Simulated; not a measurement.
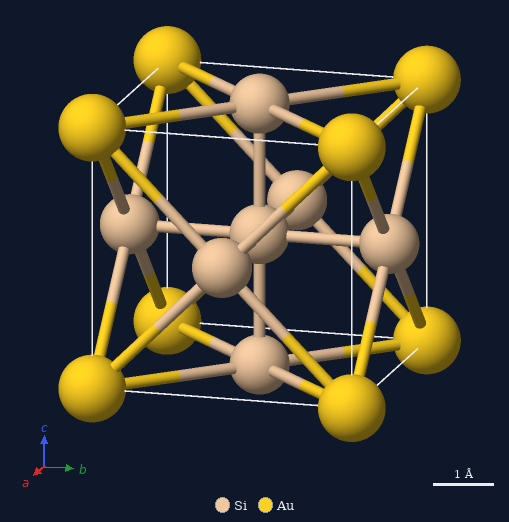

The image is a ball-and-stick drawing of a crystal, viewed slightly off an axis. Thin lines show the conventional unit cell, with boundary atoms drawn in all their periodic places. Cell: a = 4.57 Å, b = 4.57 Å, c = 4.57 Å, α = 90.00°, β = 90.00°, γ = 90.00°.

The cell started as a random cell made by a generator, so it need not be a real form of the compound. Earlier steps of the study may have refined or changed the cell and positions. It went into a calculation with the program.

Question: What structure is drawn here?

Answer: Its composition is Si4Au. The lattice is primitive cubic and the space group Pm-3m (No. 221). Atoms per cell: 5 (4 Si, 1 Au). About every Au there are twelve Si in a cuboctahedral arrangement at about 3.2 Å. Si takes two kinds of site: 3c with four Au and two Si in a distorted octahedral arrangement (about 3.2 Å to Au, 2.3 Å to Si); 1b with six Si in an octahedral arrangement at about 2.3 Å. The bonds build a three-dimensional framework.

The numbers come from DFT PBE, scalar-relativistic, plane waves, PAW, using plane waves up to 420 eV, an 8×8×8 grid in reciprocal space, Gaussian smearing of 0.1 eV, no spin polarisation.

Question: Is the electronic structure metallic or gapped?

Answer: A metal: bands cross the Fermi level.

Question: What Bader charges do the atoms carry?

Answer: Si -0.01 to +0.52 e; Au -0.49 e.

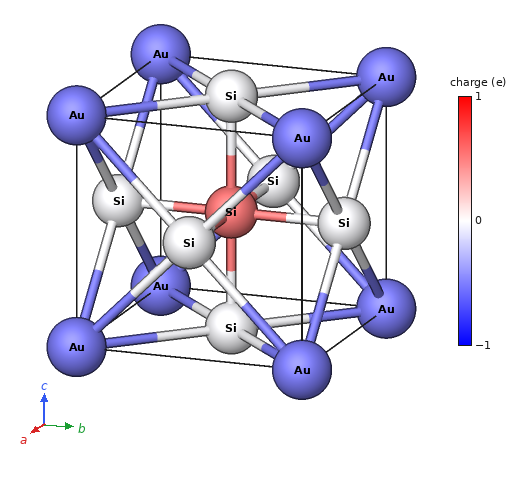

The atoms coloured by those charges. The run's cell of 5 atoms is drawn.

Question: Does this geometry sit at a stationary point of the energy?

Answer: Yes. All forces vanish to within 0.01 eV/Å. The pressure is 0.0 GPa, close to zero.

The PBE single point behind this (5 atoms in its input) needed 44 s of wall time on one thread of Intel Xeon 6975P-C (Granite Rapids), with a peak memory of 0.45 GiB. Command: `dft run input.yaml --threads 1 --pin off --max-ram 2048MiB --backend cpu --events-out ev --progress --plain --runs-dir out`. The host was shared, so the time is rough. The program was a development build.
